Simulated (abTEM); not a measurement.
# High-resolution microscope picture of BN along [001]

BN in the hexagonal space group P6₃mc, a = 2.554 Å and c = 4.223 Å. Simulated picture (abTEM, multislice) for a parallel beam of 200 keV electrons through 21 Å of crystal, with a spherical aberration of 10 µm and a 35 mrad aperture. Underfocus counts as positive. On the right, the intensity at the marked columns in five pictures at separate settings of the focus.

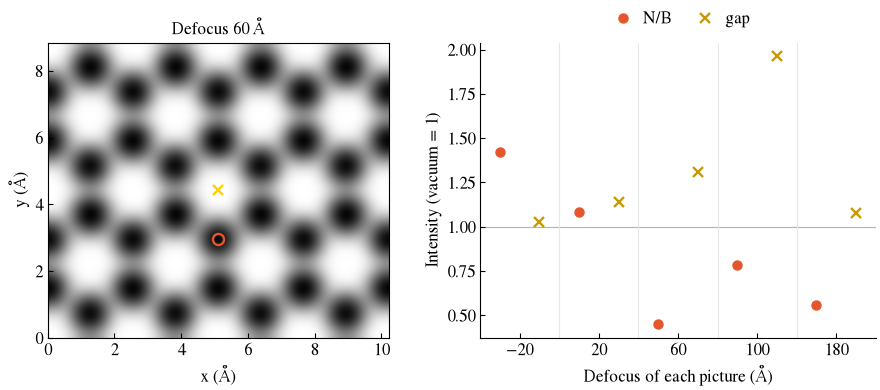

The N/B column is dark at a defocus of 60 Å (0.45 of the vacuum level) and bright at −20 Å (1.42). Whether atoms look dark or bright is a matter of focus, which is why such pictures are read beside a simulation. In the picture shown, the darkest of these places is the N/B column (0.45) and the brightest the gap (1.31).

Run time: 8.6 s on 1 thread of Arm Neoverse N1, shared host (abTEM, HRTEM image, BN).
